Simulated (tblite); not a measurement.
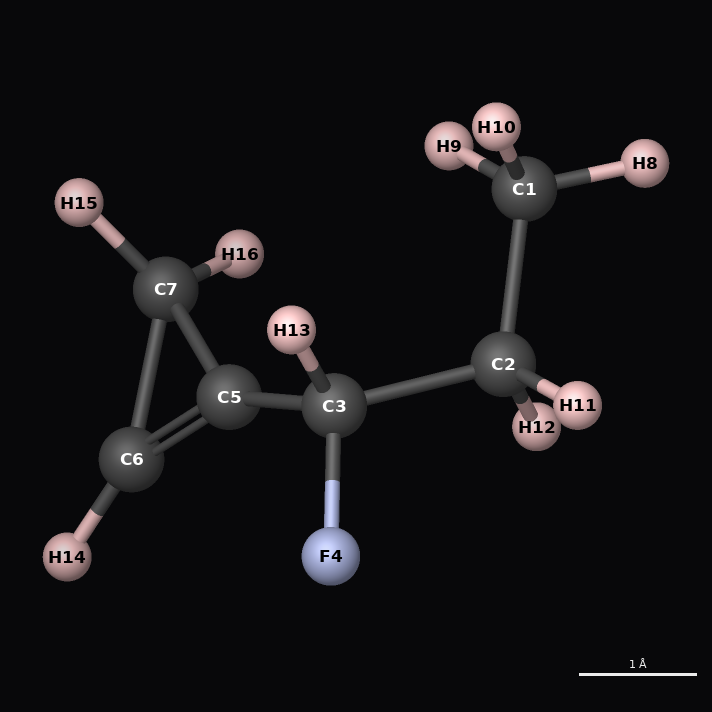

The atoms are numbered. The computed structure is the end point of a GFN2-xTB optimisation. A GFN2-xTB frequency run at this geometry shows a minimum.

Estimate the angles C1–C2–C3, C1–C2–H12, C2–C1–H10, C2–C3–C5, C2–C3–H13, C3–C2–H11, C3–C2–H12, C3–C5–C7, F4–C3–H13, C5–C6–C7, C6–C5–C7, C6–C7–H15.

```tsv
angle	degrees
C1–C2–C3	111.8
C1–C2–H12	110.4
C2–C1–H10	110.6
C2–C3–C5	112.7
C2–C3–H13	110.1
C3–C2–H11	107.6
C3–C2–H12	108.8
C3–C5–C7	143.8
F4–C3–H13	105.5
C5–C6–C7	64.4
C6–C5–C7	64.3
C6–C7–H15	119.7
```

The GFN2-xTB harmonic vibrations run behind this (16 atoms in its input) took 0.31 s of wall time on one thread of Arm Neoverse V2, with a peak memory of 0.18 GiB. The host was shared with other jobs, which can slow a run.
